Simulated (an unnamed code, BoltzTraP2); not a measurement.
# Strain and the band edges of LuGaP2 (invented, CuAu-ordered zincblende type)

What does a small strain do to the gap and valleys of LuGaP2 (invented, CuAu-ordered zincblende type)? The cell was relaxed beforehand at this level; its volume lies 15.1 % under that of the starting entry.

Method: DFT PBEsol, scalar-relativistic, plane waves, PAW, in the unnamed code.

## 1. Set-up

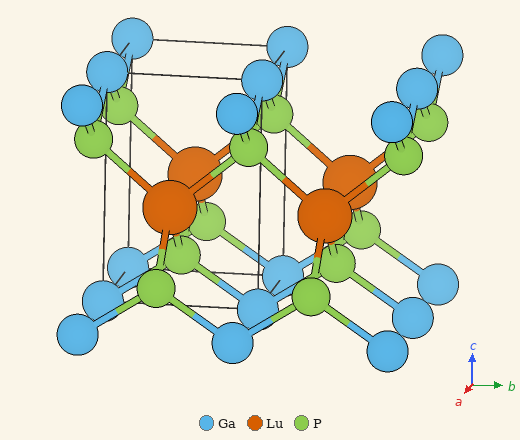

Start, viewed slightly off an axis; gallium blue, lutetium orange, phosphorus green. 2×2×1 cells are drawn. Some periodic images of atoms are drawn too.

## 2. Tight relaxation

The runs that follow take small differences, which need a base closer to rest than an ordinary relaxation gives.

The input, input.yaml:

```yaml
crystal:
  lattice:
    - [4.0135744459, 0.0, 0.0]
    - [0.0, 4.0135744459, 0.0]
    - [0.0, 0.0, 6.0042149876]
  atoms:
    - { symbol: Ga, position: [0.0, 0.0, 0.0] }
    - { symbol: Lu, position: [0.5, 0.5, 0.5] }
    - { symbol: P, position: [0.0, 0.5, 0.2198174748] }
    - { symbol: P, position: [0.5, 0.0, 0.7801825252] }
kpoints:
  mp_grid: { grid: [10, 10, 6] }
hamiltonian:
  xc: pbesol
scf:
  occupations: { method: gaussian, width: 0.01 }
output:
  forces: true
  stress: true
  eigenvalues: true
  write_density: true
  write_potential: true
  elf: true
  volumetric_format: npy
relax:
  adjacent_minimum: "off"
  f_tol: 0.001
  max_steps: 60
  cell: { stress_tol: 0.01 }
```

Command:

```bash
$ dft run input.yaml --threads 2 --pin off --max-ram 5120MiB --backend cpu --events-out ev --progress --plain --runs-dir out
```

Numbers of over 12 decimals in the logs are rounded to 6 here.

Log:

```text
Engine: dft, x86_64-unknown-linux-gnu
Pseudopotentials: kind: paw
Pseudopotential: Ga, paw, valence charge 13, recommended cutoff 420 eV (normal), Ga.paw
Pseudopotential: Lu, paw, valence charge 25, recommended cutoff 420 eV (normal), Lu.paw
Pseudopotential: P, paw, valence charge 5, recommended cutoff 420 eV (normal), P.paw
Functional definition: PBEsol
  exchange = pbesol_x
[...]
F+E_penalty+E_count = -19836.94720333 eV   max|allowed force component| = 4.369e-5 eV/Å   (the final SCF, on the basis selected at the relaxed cell)
  cell:  # Å, volume = 96.7216 Å³
    - [4.013553, 0.0, 0]
    - [0.0, 4.013553, 0.0]
    - [0, 0.0, 6.004345]
  atoms:
    - { symbol: Ga, position: [0, 0.0, 0] }
    - { symbol: Lu, position: [0.500000, 0.500000, 0.500000] }
    - { symbol: P, position: [0, 0.500000, 0.219795] }
    - { symbol: P, position: [0.500000, 0.0, 0.780205] }
[key lines of the parts left out:]
SCF converged after 6 iterations
Free energy (F): -19836.947203 eV
Fermi energy:    7.628937 eV
P = ⅓ Tr σ = -0.0005 GPa (-0.005 kbar)
```

It took 17 s on 2 threads of AMD EPYC 9R45, shared host; peak memory 0.57 GiB; 33 s of CPU time.

Little changed from the start: no atom moved by 0.005 Å and no cell edge by 0.1 %.

This step gave:

| Item | Value |
| --- | --- |
| free energy | -19836.9472 eV |
| pressure | -5.31e-4 GPa |
| energy per atom | -4959.2368 eV |
| volume per atom | 24.18 Å³ |
| VBM k | 0, 0, -0.5 |
| CBM k | -0.5, -0.5, 0 |
| gap on the ground-state mesh | 0.2274 eV |
| direct gap on the ground-state mesh | 0.6210 eV |

## 3. Effective masses

The curvature is taken from levels at small steps around each extremum, in 13 directions and at two step lengths.

The input, input.yaml:

```yaml
crystal:
  lattice:
    - [4.0135531213, 0.0, 0.0]
    - [0.0, 4.0135531213, 0.0]
    - [0.0, 0.0, 6.0043446833]
  atoms:
    - { symbol: Ga, position: [0.0, 0.0, 0.0] }
    - { symbol: Lu, position: [0.5, 0.5, 0.5] }
    - { symbol: P, position: [0.0, 0.5, 0.2197950961] }
    - { symbol: P, position: [0.5, 0.0, 0.7802049039] }
kpoints:
  mp_grid: { grid: [10, 10, 6] }
hamiltonian:
  xc: pbesol
scf:
  occupations: { method: gaussian, width: 0.01 }
  n_extra_bands: 10
output:
  eigenvalues: true
  eigenstates:
    kpoints:
      - [-0.5, -0.5, 0.0]
      - [-0.494889785, -0.5, 0.0]
      - [-0.5, -0.494889785, 0.0]
      - [-0.5, -0.5, 0.007644969]
      - [-0.496386533, -0.496386533, 0.0]
      - [-0.496386533, -0.503613467, 0.0]
      - [-0.496386533, -0.5, 0.005405809]
      - [-0.496386533, -0.5, -0.005405809]
      [... 204 more points cut here ...]
checkpoint:
  read: start.run
  write: ck
  compress: false
  write_wavefunctions: false
  write_every: 100000
```

Log:

```text
Warning: checkpoint.read: basis.xc_grid differs: saved 2, current 1 (points along each axis for each point of the dense box; where the key is left out runs that use forces, runs that use the stress, dielectric runs by a finite field, finite-displacement phonons, runs of phonons.displacement_patterns under a GGA or a meta-GGA, phonons by method: dfpt, dielectric runs by the response, runs on support functions, runs on [...]
[...]
--- Band table (eV; the first three rows and the last of 84) ---
  k-point 0: bands = [... 20 lower, 5.8798, 6.5053, 6.8827, 6.8827, 7.9956, 8.8153, 10.9116, 11.7285, ... 6 higher]
  k-point 1: bands = [... 20 lower, 5.7703, 6.2133, 7.0590, 7.0590, 8.2615, 8.9734, 11.1070, 11.7361, ... 6 higher]
  k-point 2: bands = [... 20 lower, 5.6092, 5.6602, 7.3677, 7.3677, 8.9265, 9.3835, 10.8402, 11.3122, ... 6 higher]
  k-point 83: bands = [... 20 lower, 5.4800, 5.5909, 5.5909, 5.7977, 9.5802, 9.5802, 10.2546, 11.8550, ... 6 higher]
[key lines of the parts left out:]
SCF converged after 3 iterations
Free energy (F): -19836.947203 eV
Fermi energy:    7.628937 eV
```

It took 12 s on 2 threads; peak memory 0.66 GiB; 23 s of CPU time.

Numbers from this step:

```
gap                             : 0.2274 eV
least direct gap at the extrema : 0.621 eV
```

Principal masses from central differences at 0.008 and 0.03 1/Å; none where several bands meet, where no mass tensor could be fitted or where the gap at the point is too small for a parabola. Band extrema:

```csv
band,point,k1,k2,k3,valleys in the zone,degeneracy,E - E_VBM (eV),direct gap there (eV),m1 (m_e),m2 (m_e),m3 (m_e),DOS mass of one valley (m_e),conductivity mass (m_e),non-parabolicity (1/eV)
conduction,M,-0.5,-0.5,0,1,1,0.2274,0.621,0.197,0.651,0.651,0.437,0.368,-
conduction,Γ,0,0,0,1,1,0.4806,1.113,0.152,0.152,0.397,0.21,0.192,-
valence,Z,0,0,-0.5,1,2,0,2.095,-,-,-,-,-,-
valence,M,-0.5,-0.5,0,1,1,-0.3936,0.621,0.441,8.72,8.72,3.22,1.2,-
```

The refined gap is 0.227 eV, within a few meV of the value on the ground-state mesh. Spin–orbit coupling is left out, and with these heavy atoms it can move the edges and change the masses.

## 4. Strained cell: uniform, +0.5 %

Uniform scaling of the cell gives the volume potentials and the stiffness against it.

The cell differs from the one that the last finished run ended in (a 4.014 → 4.034 Å, b 4.014 → 4.034 Å, c 6.004 → 6.034 Å).

The input, input.yaml:

```yaml
crystal:
  lattice:
    - [4.0336208869, 0.0, 0.0]
    - [0.0, 4.0336208869, 0.0]
    - [0.0, 0.0, 6.0343664067]
  atoms:
    - { symbol: Ga, position: [0.0, 0.0, 0.0] }
    - { symbol: Lu, position: [0.5, 0.5, 0.5] }
    - { symbol: P, position: [0.0, 0.5, 0.2197950961] }
    - { symbol: P, position: [0.5, 0.0, 0.7802049039] }
kpoints:
  mp_grid: { grid: [8, 8, 6] }
hamiltonian:
  xc: pbesol
scf:
  occupations: { method: gaussian, width: 0.01 }
  n_extra_bands: 8
output:
  forces: true
  stress: true
  eigenvalues: true
  eigenstates: { kpoints: [[0.5, 0.5, 0.0], [0.0, 0.0, 0.0], [0.0, 0.0, 0.5]] }
  write_potential: true
  volumetric_format: npy
relax:
  adjacent_minimum: "off"
  f_tol: 0.002
  max_steps: 30
```

Log:

```text
[...]
k-point 59: bands = [... 20 lower, 5.3162, 5.4412, 5.4412, 5.6535, 9.4119, 9.4119, 10.0751, 11.6112, ... 4 higher]
--- Relaxed structure (3 steps of the walk, 3 accepted, 0 SCFs on fresh bases) ---
  F+E_penalty+E_count = -19836.94145199 eV   max|allowed force component| = 9.063e-6 eV/Å
  atoms:
    - { symbol: Ga, position: [0, 0.0, 0.0] }
    - { symbol: Lu, position: [0.5, 0.5, 0.500000] }
    - { symbol: P, position: [0, 0.5, 0.220179] }
    - { symbol: P, position: [0.5, 0.0, 0.779821] }
[key lines of the parts left out:]
SCF converged after 5 iterations
Free energy (F): -19836.941452 eV
Fermi energy:    7.457089 eV
P = ⅓ Tr σ = -1.0016 GPa (-10.016 kbar)
```

It took 11 s on 2 threads; peak memory 0.54 GiB.

Hardly anything moved in the relaxation; the energy changed by under 0.2 meV an atom.

From the run's Fermi level; bands 1 to 24 are filled. Levels at the listed points:

```
 k1   k2   k3  band 22 (eV)  band 23 (eV)  band 24 (eV)  band 25 (eV)  band 26 (eV)  band 27 (eV)
0.5  0.5    0        -2.031        -2.031       -0.5196        0.1273         1.696         1.696
  0    0    0        -1.112       -0.7412       -0.7412        0.3387         1.206         3.227
  0    0  0.5        -2.049       -0.1276       -0.1276         1.926         2.182         2.654
```

The pressure is -1.00 GPa.

## 5. Strained cell: uniform, -0.5 %

The same strain reversed: the difference of the two runs gives the linear term.

The cell differs from the one that the last finished run ended in (a 4.034 → 3.993 Å, b 4.034 → 3.993 Å, c 6.034 → 5.974 Å).

input.yaml, as its differences from that of step 4:

```diff
@@ -2,5 +2,5 @@
   lattice:
-    - [4.0336208869, 0.0, 0.0]
-    - [0.0, 4.0336208869, 0.0]
-    - [0.0, 0.0, 6.0343664067]
+    - [3.9934853557, 0.0, 0.0]
+    - [0.0, 3.9934853557, 0.0]
+    - [0.0, 0.0, 5.9743229599]
   atoms:
```

Log:

```text
[...]
Crystal: 4 atoms, lattice volume = 95.278 Å³
Basis set: ecut = 420 eV, 1843 PW (Γ), exchange–correlation on 54×54×80 points (8 copies of the dense FFT grid, shifted against one another)
Bands: 32, of which v1, the nominal top of the filled ones, is band 24 counted from 1 (23 counted from 0)
Symmetry: 8 space group operations
[...]
k-point 59: bands = [... 20 lower, 5.6473, 5.7443, 5.7443, 5.9453, 9.7517, 9.7517, 10.4376, 12.1022, ... 4 higher]
--- Relaxed structure (3 steps of the walk, 3 accepted, 0 SCFs on fresh bases) ---
  F+E_penalty+E_count = -19836.94130804 eV   max|allowed force component| = 2.204e-5 eV/Å
  atoms:
    - { symbol: Ga, position: [0, 0, 0] }
    - { symbol: Lu, position: [0.5, 0.5, 0.500000] }
    - { symbol: P, position: [0, 0.5, 0.219432] }
    - { symbol: P, position: [0.5, 0, 0.780568] }
[key lines of the parts left out:]
SCF converged after 5 iterations
Free energy (F): -19836.941308 eV
Fermi energy:    7.804301 eV
P = ⅓ Tr σ = 1.0728 GPa (10.728 kbar)
```

Run time: 9.5 s. Hardware: 2 threads; peak memory 0.53 GiB.

Hardly anything moved in the relaxation; the energy changed by under 0.2 meV an atom.

From the run's Fermi level; bands 1 to 24 are filled. Levels at the listed points:

| k1 | k2 | k3 | band 22 (eV) | band 23 (eV) | band 24 (eV) | band 25 (eV) | band 26 (eV) | band 27 (eV) |
| --- | --- | --- | --- | --- | --- | --- | --- | --- |
| 0.5 | 0.5 | 0 | -2.092 | -2.092 | -0.4944 | 0.0986 | 1.702 | 1.702 |
| 0 | 0 | 0 | -1.136 | -0.751 | -0.751 | 0.3935 | 1.167 | 3.34 |
| 0 | 0 | 0.5 | -2.12 | -0.099 | -0.099 | 2.036 | 2.162 | 2.683 |

The pressure is 1.07 GPa.

## 6. Strained cell: along x, +0.5 %

A stretch along x gives the potentials and stresses for that axis.

The cell differs from the one that the last finished run ended in (a 3.993 → 4.034 Å, b 3.993 → 4.014 Å, c 5.974 → 6.004 Å).

input.yaml, as its differences from that of step 5:

```diff
@@ -2,5 +2,5 @@
   lattice:
-    - [3.9934853557, 0.0, 0.0]
-    - [0.0, 3.9934853557, 0.0]
-    - [0.0, 0.0, 5.9743229599]
+    - [4.0336208869, 0.0, 0.0]
+    - [0.0, 4.0135531213, 0.0]
+    - [0.0, 0.0, 6.0043446833]
   atoms:
```

Log:

```text
[...]
Crystal: 4 atoms, lattice volume = 97.205 Å³
Basis set: ecut = 420 eV, 1893 PW (Γ), exchange–correlation on 54×54×90 points (8 copies of the dense FFT grid, shifted against one another)
Bands: 32, of which v1, the nominal top of the filled ones, is band 24 counted from 1 (23 counted from 0)
Symmetry: 4 space group operations
[...]
--- Relaxed structure (5 steps of the walk, 5 accepted, 0 SCFs on fresh bases) ---
  F+E_penalty+E_count = -19836.94527902 eV   max|allowed force component| = 2.527e-4 eV/Å
  atoms:
    - { symbol: Ga, position: [0, 0.0, -0.0002086] }
    - { symbol: Lu, position: [0.5, 0.5, 0.499568] }
    - { symbol: P, position: [1.1247431896436164e-19, 0.5, 0.220249] }
    - { symbol: P, position: [0.5, 0.0, 0.780391] }
[key lines of the parts left out:]
SCF converged after 2 iterations
Free energy (F): -19836.945279 eV
Fermi energy:    7.580863 eV
P = ⅓ Tr σ = -0.3216 GPa (-3.216 kbar)
```

Run time: 24 s. Hardware: 2 threads; peak memory 0.62 GiB.

Hardly anything moved in the relaxation; the energy changed by under 0.2 meV an atom.

From the run's Fermi level; bands 1 to 24 are filled. Levels at the listed points:

```
 k1   k2   k3  band 22 (eV)  band 23 (eV)  band 24 (eV)  band 25 (eV)  band 26 (eV)  band 27 (eV)
0.5  0.5    0        -2.057        -2.056       -0.5181        0.1174         1.685         1.689
  0    0    0        -1.125       -0.7756         -0.74        0.3447         1.177         3.251
  0    0  0.5        -2.068         -0.15       -0.1174         1.949         2.165         2.657
```

## 7. Strained cell: along x, -0.5 %

The same strain reversed: the difference of the two runs gives the linear term.

The cell differs from the one that the last finished run ended in (a 4.034 → 3.993 Å).

input.yaml, as its differences from that of step 6:

```diff
@@ -2,3 +2,3 @@
   lattice:
-    - [4.0336208869, 0.0, 0.0]
+    - [3.9934853557, 0.0, 0.0]
     - [0.0, 4.0135531213, 0.0]
```

Log:

```text
[...]
Crystal: 4 atoms, lattice volume = 96.238 Å³
Basis set: ecut = 420 eV, 1853 PW (Γ), exchange–correlation on 54×54×90 points (8 copies of the dense FFT grid, shifted against one another)
Bands: 32, of which v1, the nominal top of the filled ones, is band 24 counted from 1 (23 counted from 0)
Symmetry: 4 space group operations
[...]
k-point 99: bands = [... 20 lower, 5.5337, 5.6356, 5.6450, 5.8494, 9.6222, 9.6393, 10.2978, 11.9219, ... 4 higher]
--- Relaxed structure (5 steps of the walk, 5 accepted, 0 SCFs on fresh bases) ---
  F+E_penalty+E_count = -19836.94524393 eV   max|allowed force component| = 2.090e-4 eV/Å
  atoms:
    - { symbol: Ga, position: [0.0, 0.0, 0.000229709] }
    - { symbol: Lu, position: [0.5, 0.5, 0.500431] }
    - { symbol: P, position: [0.0, 0.5, 0.219340] }
    - { symbol: P, position: [0.5, 0.0, 0.779999] }
[key lines of the parts left out:]
SCF converged after 2 iterations
Free energy (F): -19836.945244 eV
Fermi energy:    7.694449 eV
P = ⅓ Tr σ = 0.3307 GPa (3.307 kbar)
```

Run time: 23 s. Hardware: 2 threads; peak memory 0.62 GiB.

No atom moved by 0.005 Å in the relaxation.

From the run's Fermi level; bands 1 to 24 are filled. Levels at the listed points:

```
 k1   k2   k3  band 22 (eV)  band 23 (eV)  band 24 (eV)  band 25 (eV)  band 26 (eV)  band 27 (eV)
0.5  0.5    0        -2.083        -2.082       -0.5133        0.0927         1.692         1.696
  0    0    0         -1.14       -0.7689       -0.7321        0.3705          1.18         3.298
  0    0  0.5         -2.07       -0.1266       -0.0927         1.991         2.166         2.663
```

## 8. Strained cell: along z, +0.5 %

A stretch along z gives the potentials and stresses for that axis.

The cell differs from the one that the last finished run ended in (a 3.993 → 4.014 Å, c 6.004 → 6.034 Å).

input.yaml, as its differences from that of step 7:

```diff
@@ -2,5 +2,5 @@
   lattice:
-    - [3.9934853557, 0.0, 0.0]
+    - [4.0135531213, 0.0, 0.0]
     - [0.0, 4.0135531213, 0.0]
-    - [0.0, 0.0, 6.0043446833]
+    - [0.0, 0.0, 6.0343664067]
   atoms:
```

Log:

```text
[...]
Crystal: 4 atoms, lattice volume = 97.205 Å³
Basis set: ecut = 420 eV, 1877 PW (Γ), exchange–correlation on 54×54×90 points (8 copies of the dense FFT grid, shifted against one another)
Bands: 32, of which v1, the nominal top of the filled ones, is band 24 counted from 1 (23 counted from 0)
Symmetry: 8 space group operations
[...]
k-point 59: bands = [... 20 lower, 5.4219, 5.5378, 5.5378, 5.7547, 9.5114, 9.5114, 10.1600, 11.7438, ... 4 higher]
--- Relaxed structure (3 steps of the walk, 3 accepted, 0 SCFs on fresh bases) ---
  F+E_penalty+E_count = -19836.94516360 eV   max|allowed force component| = 5.516e-6 eV/Å
  atoms:
    - { symbol: Ga, position: [0, 0.0, 0.0] }
    - { symbol: Lu, position: [0.5, 0.5, 0.500000] }
    - { symbol: P, position: [0, 0.5, 0.219908] }
    - { symbol: P, position: [0.5, 0.0, 0.780092] }
[key lines of the parts left out:]
SCF converged after 4 iterations
Free energy (F): -19836.945164 eV
Fermi energy:    7.569285 eV
P = ⅓ Tr σ = -0.3796 GPa (-3.796 kbar)
```

Elapsed: 11 s, on 2 threads; peak memory 0.53 GiB.

From the run's Fermi level; bands 1 to 24 are filled. Levels at the listed points:

```
 k1   k2   k3  band 22 (eV)  band 23 (eV)  band 24 (eV)  band 25 (eV)  band 26 (eV)  band 27 (eV)
0.5  0.5    0        -2.057        -2.057       -0.5149        0.1033         1.702         1.702
  0    0    0        -1.126       -0.7337       -0.7337        0.3648         1.208         3.274
  0    0  0.5        -2.052       -0.1036       -0.1036         1.967         2.183         2.659
```

(Part 1 of 2 ends here.)

[Launcher and loader lines and one remark on files are left out of these logs.]

[Logs are printed without paths, hosts, clocks, repeated set-up lines and the standing remarks that a program may print on its own settings, such as how far it seeks lower states.]

[Hosts, paths, dates, database ids (printed as entryN), source tags and the programs' standing remarks are cut or masked in the printed files.]
